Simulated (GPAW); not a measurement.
# How the smearing moves the magnetism of 1 ML Fe on W(001), 2 substrate layers, part 2 of 2

Two starts of 1 ML Fe on W(001), 2 substrate layers are run at each rung of the smearing. Which rung is enough?

GPAW 26.7.0; PBE; plane waves with GPAW's PAW setups, scalar-relativistic.

So far, largest spin moment in the augmentation sphere (μB): step 2 (rung 1 (width 0.4 eV), start ferro +) 2.27; step 3 (rung 1 (width 0.4 eV), start antiferro q=(1/2,1/2,0) +-) 2.36; step 4 (rung 2 (width 0.2 eV), start ferro +) 2.48; step 5 (rung 2 (width 0.2 eV), start antiferro q=(1/2,1/2,0) +-) 2.64; step 6 (rung 3 (width 0.1 eV), start ferro +) 2.50.

### 7. Rung 3 (width 0.1 eV), start antiferro q=(1/2,1/2,0) +-

The input, order2.py:

```python
import json
import numpy as np
from ase import Atoms
from ase.parallel import paropen, parprint
from gpaw import GPAW

atoms = Atoms(['W', 'W', 'W', 'W', 'Fe', 'Fe'],
    cell=[[6.32938, 0.0, 0.0],
         [3.16469, 3.16469, 0.0],
         [0.0, 0.0, 16.964776]],
    scaled_positions=[[0.0, 0.0, 0.41262],
         [0.5, 0.0, 0.41262],
         [0.0, 0.5, 0.505892],
         [0.5, 0.5, 0.505892],
         [0.0, 0.0, 0.58738],
         [0.5, 0.0, 0.58738]],
    pbc=True,
    magmoms=[0.0, 0.0, 0.0, 0.0, 2.8, -2.8])
atoms.calc = GPAW(mode={'name': 'pw', 'ecut': 550},
    xc='PBE',
    kpts={'size': (4, 8, 1), 'gamma': True},
    occupations={'name': 'fermi-dirac', 'width': 0.1},
    convergence={'density': 1e-05, 'energy': 1e-05},
    maxiter=200,
    symmetry={'tolerance': 1e-4},
    txt='order2.txt')
e = atoms.get_potential_energy(force_consistent=True)
res = {'free_energy': e, 'energy_sigma0': atoms.get_potential_energy(), 'fermi_energy': atoms.calc.get_fermi_level()}
res['moments'] = atoms.get_magnetic_moments().tolist()
res['total'] = atoms.get_magnetic_moment()
parprint('site moments (muB):', np.round(res['moments'], 3))
parprint(f"total moment: {res['total']:.3f} muB")
parprint(f'free energy: {e:.6f} eV')
atoms.calc.write('order2.gpw')
with paropen('results.json', 'w') as f:
    json.dump(res, f)
```

Started as:

```
$ OMP_NUM_THREADS=1 mpirun -n 2 gpaw python order2.py > order2.log
```

The log of the run:

```text
UserWarning: Initial realspace grid (35,25,96) inconsistent with symmetries.
UserWarning: Using symmetrized grid: (35,35,96).

UserWarning: Initial realspace grid (35,25,96) inconsistent with symmetries.
UserWarning: Using symmetrized grid: (35,35,96).

site moments (muB): [ 0.454 -0.454 -0.    -0.     2.696 -2.696]
total moment: 0.000 muB
free energy: -55.514788 eV

--- order2.txt ---
Input parameters:
[...]
|         31 |        -0.299 |     0.999 |        -0.299 |     0.999 |
[...]
|         41 |         2.359 |     0.000 |         2.359 |     0.000 |
|         42 |         2.906 |     0.000 |         2.906 |     0.000 |
|         43 |         2.906 |     0.000 |         2.906 |     0.000 |
|        ... |               |           |               |           |
|         47 |         3.944 |     0.000 |         3.944 |     0.000 |

No gap
No difference between direct/indirect transitions

[key lines of the parts left out:]
Free energy:     -55.514788
Converged in 24 steps
dipole moment: (-101.527272, -38.953642, -0.007554)  # |e|*Ang
Fermi level: 0.437
```

The job ended after 12 min (2 MPI ranks of Arm Neoverse N1, shared host; peak memory 1.2 GiB).

This step gave:

```
magnetization  : 0 μB
final state    : antiferromagnetic
largest moment : 2.696 μB
```

This start lies -145.0 meV a seeded atom from the first, a change of -45.1 meV since rung 2; its largest moment is 2.70 μB.

### 8. Rung 4 (width 0.05 eV), start ferro +

The input, order1.py:

```python
import json
import numpy as np
from ase import Atoms
from ase.parallel import paropen, parprint
from gpaw import GPAW

atoms = Atoms(['W', 'W', 'Fe'],
    cell=[[3.16469, 0.0, 0.0],
         [0.0, 3.16469, 0.0],
         [0.0, 0.0, 16.964776]],
    scaled_positions=[[0.0, 0.0, 0.41262],
         [0.5, 0.5, 0.505892],
         [0.0, 0.0, 0.58738]],
    pbc=True,
    magmoms=[0.0, 0.0, 2.8])
atoms.calc = GPAW(mode={'name': 'pw', 'ecut': 550},
    xc='PBE',
    kpts={'size': (8, 8, 1), 'gamma': True},
    occupations={'name': 'fermi-dirac', 'width': 0.05},
    convergence={'density': 1e-05, 'energy': 1e-05},
    maxiter=200,
    symmetry={'tolerance': 1e-4},
    txt='order1.txt')
e = atoms.get_potential_energy(force_consistent=True)
res = {'free_energy': e, 'energy_sigma0': atoms.get_potential_energy(), 'fermi_energy': atoms.calc.get_fermi_level()}
res['moments'] = atoms.get_magnetic_moments().tolist()
res['total'] = atoms.get_magnetic_moment()
parprint('site moments (muB):', np.round(res['moments'], 3))
parprint(f"total moment: {res['total']:.3f} muB")
parprint(f'free energy: {e:.6f} eV')
atoms.calc.write('order1.gpw')
with paropen('results.json', 'w') as f:
    json.dump(res, f)
```

Started as:

```
$ OMP_NUM_THREADS=1 mpirun -n 2 gpaw python order1.py > order1.log
```

The log of the run:

```text
site moments (muB): [ 0.425 -0.235  2.478]
total moment: 2.949 muB
free energy: -27.549639 eV

--- order1.txt ---
Input parameters:
  mode=PW(ecut=550),
  convergence={'density': 1e-05, 'energy': 1e-05},
  kpts=MonkhorstPack(size=(8, 8, 1), gamma=True),
  maxiter=200,
  occupations=Occupations(name='fermi-dirac', width=0.05),
  symmetry=Symmetry(tolerance=0.0001),
  xc=XC(name='PBE')

Diagonalizing LCAO Hamiltonian
[...]
|         14 |        -1.820 |     1.000 |        -0.106 |     1.000 |
[...]
|         23 |         2.680 |     0.000 |         3.018 |     0.000 |
|         24 |         3.160 |     0.000 |         3.483 |     0.000 |
|         25 |         4.137 |     0.000 |         4.369 |     0.000 |
|        ... |               |           |               |           |
|         27 |         4.493 |     0.000 |         4.624 |     0.000 |

No gap
No difference between direct/indirect transitions

[key lines of the parts left out:]
Free energy:     -27.549639
Converged in 23 steps
dipole moment: (-19.472206, -19.472206, 0.001346)  # |e|*Ang
Fermi level: 0.505
```

Run time: 2.3 min. Hardware: 2 MPI ranks; peak memory 0.52 GiB.

Read from the output:

```
magnetization  : 2.949 μB
final state    : ferromagnetic
largest moment : 2.478 μB
```

The largest moment moves by -0.02 μB from rung 3, at 1.1 times its CPU time.

### 9. Rung 4 (width 0.05 eV), start antiferro q=(1/2,1/2,0) +-

order2.py is the script of step 7 with these lines changed:

```diff
@@ -21,3 +21,3 @@
     kpts={'size': (4, 8, 1), 'gamma': True},
-    occupations={'name': 'fermi-dirac', 'width': 0.1},
+    occupations={'name': 'fermi-dirac', 'width': 0.05},
     convergence={'density': 1e-05, 'energy': 1e-05},
```

Started as:

```
$ OMP_NUM_THREADS=1 mpirun -n 2 gpaw python order2.py > order2.log
```

The log of the run:

```text
UserWarning: Initial realspace grid (35,25,96) inconsistent with symmetries.
UserWarning: Initial realspace grid (35,25,96) inconsistent with symmetries.
UserWarning: Using symmetrized grid: (35,35,96).

UserWarning: Using symmetrized grid: (35,35,96).

site moments (muB): [ 0.482 -0.482  0.     0.     2.707 -2.707]
total moment: -0.000 muB
free energy: -55.417123 eV

--- order2.txt ---
Input parameters:
[...]
|         31 |        -0.289 |     1.000 |        -0.289 |     1.000 |
[...]
|         41 |         2.372 |     0.000 |         2.372 |     0.000 |
|         42 |         2.925 |     0.000 |         2.925 |     0.000 |
|         43 |         2.925 |     0.000 |         2.925 |     0.000 |
|        ... |               |           |               |           |
|         47 |         3.961 |     0.000 |         3.961 |     0.000 |

No gap
No difference between direct/indirect transitions

[key lines of the parts left out:]
Free energy:     -55.417123
Converged in 24 steps
dipole moment: (-101.529843, -38.955097, -0.015826)  # |e|*Ang
Fermi level: 0.445
```

Wall time 12 min (2 MPI ranks); peak memory 1.2 GiB; 24 min of CPU time.

Read from the output:

* magnetization: 0 μB
* final state: antiferromagnetic
* largest moment: 2.707 μB

This start lies -158.9 meV a seeded atom from the first, a change of -13.9 meV since rung 3; its largest moment is 2.71 μB.

### 10. Rung 5 (width 0.02 eV), start ferro +

order1.py is the script of step 8 with these lines changed:

```diff
@@ -18,3 +18,3 @@
     kpts={'size': (8, 8, 1), 'gamma': True},
-    occupations={'name': 'fermi-dirac', 'width': 0.05},
+    occupations={'name': 'fermi-dirac', 'width': 0.02},
     convergence={'density': 1e-05, 'energy': 1e-05},
```

Started as:

```
$ OMP_NUM_THREADS=1 mpirun -n 2 gpaw python order1.py > order1.log
```

The log of the run:

```text
site moments (muB): [ 0.434 -0.247  2.46 ]
total moment: 2.924 muB
free energy: -27.535161 eV

--- order1.txt ---
Input parameters:
  mode=PW(ecut=550),
  convergence={'density': 1e-05, 'energy': 1e-05},
  kpts=MonkhorstPack(size=(8, 8, 1), gamma=True),
  maxiter=200,
  occupations=Occupations(name='fermi-dirac', width=0.02),
  symmetry=Symmetry(tolerance=0.0001),
  xc=XC(name='PBE')

Diagonalizing LCAO Hamiltonian
[...]
|         14 |        -1.789 |     1.000 |        -0.112 |     1.000 |
[...]
|         23 |         2.680 |     0.000 |         3.015 |     0.000 |
|         24 |         3.165 |     0.000 |         3.482 |     0.000 |
|         25 |         4.132 |     0.000 |         4.360 |     0.000 |
|        ... |               |           |               |           |
|         27 |         4.497 |     0.000 |         4.623 |     0.000 |

No gap
No difference between direct/indirect transitions

[key lines of the parts left out:]
Free energy:     -27.535161
Converged in 23 steps
dipole moment: (-19.471135, -19.471135, -0.000935)  # |e|*Ang
Fermi level: 0.511
```

Run time: 2.3 min. Hardware: 2 MPI ranks; peak memory 0.56 GiB.

Numbers from this step:

```
magnetization  : 2.924 μB
final state    : ferromagnetic
largest moment : 2.460 μB
```

The largest moment moves by -0.02 μB from rung 4, at 1.0 times its CPU time.

### 11. Rung 5 (width 0.02 eV), start antiferro q=(1/2,1/2,0) +-

order2.py is the script of step 9 with these lines changed:

```diff
@@ -21,3 +21,3 @@
     kpts={'size': (4, 8, 1), 'gamma': True},
-    occupations={'name': 'fermi-dirac', 'width': 0.05},
+    occupations={'name': 'fermi-dirac', 'width': 0.02},
     convergence={'density': 1e-05, 'energy': 1e-05},
```

Started as:

```
$ OMP_NUM_THREADS=1 mpirun -n 2 gpaw python order2.py > order2.log
```

The log of the run:

```text
UserWarning: Initial realspace grid (35,25,96) inconsistent with symmetries.
UserWarning: Initial realspace grid (35,25,96) inconsistent with symmetries.
UserWarning: Using symmetrized grid: (35,35,96).

UserWarning: Using symmetrized grid: (35,35,96).

site moments (muB): [ 0.479 -0.48   0.     0.     2.702 -2.702]
total moment: -0.000 muB
free energy: -55.389702 eV

--- order2.txt ---
Input parameters:
[...]
|         31 |        -0.288 |     1.000 |        -0.288 |     1.000 |
[...]
|         41 |         2.380 |     0.000 |         2.380 |     0.000 |
|         42 |         2.931 |     0.000 |         2.931 |     0.000 |
|         43 |         2.931 |     0.000 |         2.931 |     0.000 |
|        ... |               |           |               |           |
|         47 |         3.970 |     0.000 |         3.970 |     0.000 |

No gap
No difference between direct/indirect transitions

[key lines of the parts left out:]
Free energy:     -55.389702
Converged in 23 steps
dipole moment: (-101.529492, -38.955041, -0.013467)  # |e|*Ang
Fermi level: 0.438
```

Elapsed: 12 min, on 2 MPI ranks; peak memory 1.2 GiB.

This step gave:

* magnetization: 0 μB
* final state: antiferromagnetic
* largest moment: 2.702 μB

This start lies -159.7 meV a seeded atom from the first, a change of -0.8 meV since rung 4; its largest moment is 2.70 μB.

### 12. A faulty input

A slip in the input shows what the program catches and what it lets pass.

The input, run.py:

```python
import json
import numpy as np
from ase import Atoms
from ase.parallel import paropen, parprint
from gpaw import GPAW

atoms = Atoms(['W', 'W', 'Fe'],
    cell=[[3.16469, 0.0, 0.0],
         [0.0, 3.16469, 0.0],
         [0.0, 0.0, 16.964776]],
    scaled_positions=[[0.0, 0.0, 0.41262],
         [0.5, 0.5, 0.505892],
         [0.0, 0.0, 0.58738]],
    pbc=True,
    magmoms=[0.0, 0.0, 2.8])
atoms.calc = GPAW(mode={'name': 'pw', 'ecut': 550},
    xc='PBE',
    kpts={'size': (8, 8, 1), 'gamma': True},
    occupations={'name': 'fermi-dirac', 'width': 0.05},
    convergence={'density': 1e-05, 'energy': 1e-05},
    maxiter=6,
    symmetry={'tolerance': 1e-4},
    txt='run.txt')
e = atoms.get_potential_energy(force_consistent=True)
res = {'free_energy': e, 'energy_sigma0': atoms.get_potential_energy(), 'fermi_energy': atoms.calc.get_fermi_level()}
res['moments'] = atoms.get_magnetic_moments().tolist()
res['total'] = atoms.get_magnetic_moment()
parprint('site moments (muB):', np.round(res['moments'], 3))
parprint(f"total moment: {res['total']:.3f} muB")
parprint(f'free energy: {e:.6f} eV')
atoms.calc.write('run.gpw')
with paropen('results.json', 'w') as f:
    json.dump(res, f)
```

Started as:

```
$ OMP_NUM_THREADS=1 mpirun -n 2 gpaw python run.py > run.log
```

The log of the run:

```text
gpaw.KohnShamConvergenceError

--- run.txt ---
Input parameters:
  mode=PW(ecut=550),
  convergence={'density': 1e-05, 'energy': 1e-05},
  kpts=MonkhorstPack(size=(8, 8, 1), gamma=True),
  maxiter=6,
  occupations=Occupations(name='fermi-dirac', width=0.05),
  symmetry=Symmetry(tolerance=0.0001),
  xc=XC(name='PBE')

Diagonalizing LCAO Hamiltonian
Converting LCAO to pw mode
   .-------.
  /|       |
 * |       |
 | |       |
 | |       |
 | |       |
 | |       |
 | |       |
[...]
Fe|  W    |
[...]
W |       |
[...]
| |       |
 | |       |
 | |       |
 | |       |
 | .-------.
 |/       /
 *-------*

Atoms  # Å, Bohr magnetons
|   | symbol |        x |        y |        z |    initial magnetic moments |
|---|--------|----------|----------|----------|-----------------------------|
| 0 |      W | 0.000000 | 0.000000 | 7.000006 | ( 0.0000,  0.0000,  0.0000) |
| 1 |      W | 1.582345 | 1.582345 | 8.582344 | ( 0.0000,  0.0000,  0.0000) |
| 2 |     Fe | 0.000000 | 0.000000 | 9.964770 | ( 0.0000,  0.0000,  2.8000) |

Number of symmetries: 8

BZ-sampling:
  Number of BZ points: 64
  Number of IBZ points: 15

  Monkhorst-Pack size: [8, 8, 1]
  Monkhorst-Pack shift: [0.0625, 0.0625, 0.0]

Plane wave coefficients: 5016
Cutoff: 550.0 eV

Spin-components: 2 (collinear spins)
Bands:           28
Projectors:      18
Spin-degeneracy: 1
Datatype:        complex128

Parallelization:
  kpt:    2
  domain: 1
  band:   1

Density:
  Valence electrons: 36.0
  Components: 2
  Grid points: [18 18 96]
  Charge: 0.0  # |e|

Potential:
  Grid points: [18 18 96]

[... setups left out ...]
Reference energy: -912162.797910  # eV

convergence criteria:
- Maximum integral of absolute [dens]ity change: 1e-05 electrons / valence electron
- Maximum [total energy] change in last 3 cyles: 1e-05 eV / valence electron
- Maximum integral of absolute [eigenst]ate change: 4e-08 eV^2 / valence electron
maximum number of iterations: 6

SCF iterations
|iter     |      energy | eigst |  dens |  magmom |
|---------|-------------|-------|-------|---------|
|iter:   1|       0s |  -29.995832 | +0.13 |       |  +2.8038|
|iter:   2|       6s |  -29.855024 | -1.16 | -0.78 |  +2.7706|
|iter:   3|      12s |  -28.484745 | -1.78 | -0.83 |  +2.7806|
|iter:   4|      18s |  -27.710608 | -1.12 | -1.03 |  +2.7298|
|iter:   5|      24s |  -27.549328 | -2.07 | -1.09 |  +2.6986|
|iter:   6|      30s |  -27.494497 | -2.23 | -1.28 |  +2.6780|
```

The job ended after 51 s (2 MPI ranks; peak memory 0.52 GiB).

No converged result was reached; the numbers in the log don't describe the system.

The fault put into the input: too few SCF iterations.

The limit on cycles came before convergence; raising it mends this.

### 13. The rungs together

Ladder, by row:

| rung | smearing (eV) | state from the first start | state from the second start | second less first (meV a seeded atom) | moment, first (μB) | moment, second (μB) | CPU time (s) |
| --- | --- | --- | --- | --- | --- | --- | --- |
| 1 | 0.4 | ferromagnetic | antiferromagnetic | -23.28 | 2.272 | 2.357 | 2115 |
| 2 | 0.2 | ferromagnetic | antiferromagnetic | -99.9 | 2.479 | 2.637 | 1833 |
| 3 | 0.1 | ferromagnetic | antiferromagnetic | -145 | 2.496 | 2.696 | 1735 |
| 4 | 0.05 | ferromagnetic | antiferromagnetic | -158.9 | 2.478 | 2.707 | 1719 |
| 5 | 0.02 | ferromagnetic | antiferromagnetic | -159.7 | 2.46 | 2.702 | 1684 |

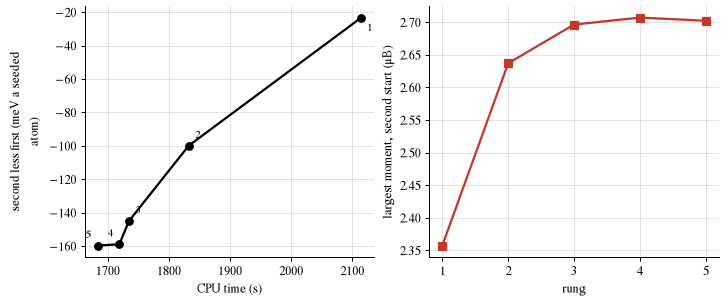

Result against cost, rungs numbered as in the table, and the moment by rung.

### 14. Results

| Item | Value |
| --- | --- |
| range of the moment in the table, second start | 2.36 to 2.71 μB |
| range of CPU time | 28 min to 35 min |
| range of the energy difference | -160 to -23.3 meV a seeded atom |
| first rung from which all stay within 8.0 meV of the last | 4 |

**Reading.** From rung 4 on the result stays within 0.77 meV of the last rung, inside the margin of 8.0 meV set for it, at 102 % of the last rung's cost. The second start ends lower on every rung of the table; whether functional and cell give the true order is another question. The mesh stays the same, and a narrow smearing needs a finer one, so the last rung is no sure reference.

[Logs and program files are shortened in this print: banners, set-up blocks, solver, clock and traceback lines can be left out without a mark of their own.]

[Logs are printed without paths, hosts, clocks, repeated set-up lines and the standing remarks that a program may print on its own settings, such as how far it seeks lower states.]

[Hosts, paths, dates, database ids (printed as entryN), source tags and the programs' standing remarks are cut or masked in the printed files.]

[Where a cell is said to come from a database of computed structures, the database is the Materials Project.]
